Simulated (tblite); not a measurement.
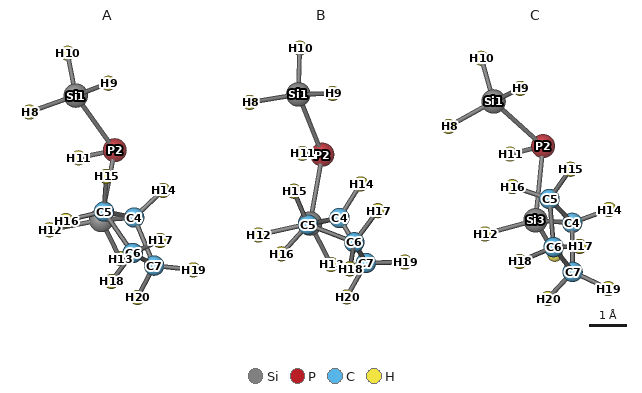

3 geometries from one relaxation of C4H13PSi2, in shuffled order. The picture is a ball-and-stick view, seen from a free direction.

Theory: tblite 0.8.0, GFN2-xTB geometry optimisation, gas phase. 

Put them in the order of the run, from the start to the converged end.

Answer. B, A, C. They are steps 0, 113, 190, at +96.1 kJ/mol, +2.60 kJ/mol relative to the last. The atom that moves furthest after the best rigid fit is H16 (1.91 Å). Largest moves by element: H 1.91 Å, C 1.04 Å, Si 0.56 Å, P 0.31 Å. Among the contacts that change: P2–H11 1.438 → 1.379 Å, Si3–C4 1.851 → 1.897 Å, P2–Si3 2.194 → 2.235 Å, C4–C5 1.507 → 1.543 Å. Bond angles that change, for instance: Si3–P2–H11 113.6° → 94.3°, Si1–P2–H11 113.8° → 95.5°, H17–C6–H18 116.5° → 108.6°. Among other motions, torsion angles change about Si3–C4 by about 45°, C5–C6 by about 35°, C6–C7 by about 30°. The energy falls by 96.1 kJ/mol in 190 geometry steps.

The GFN2-xTB geometry optimisation behind this (20 atoms in its input) took 6.3 s of wall time on one thread of Intel Xeon at 2.5 GHz, with a peak memory of 0.18 GiB. The host was shared, so the time is rough.
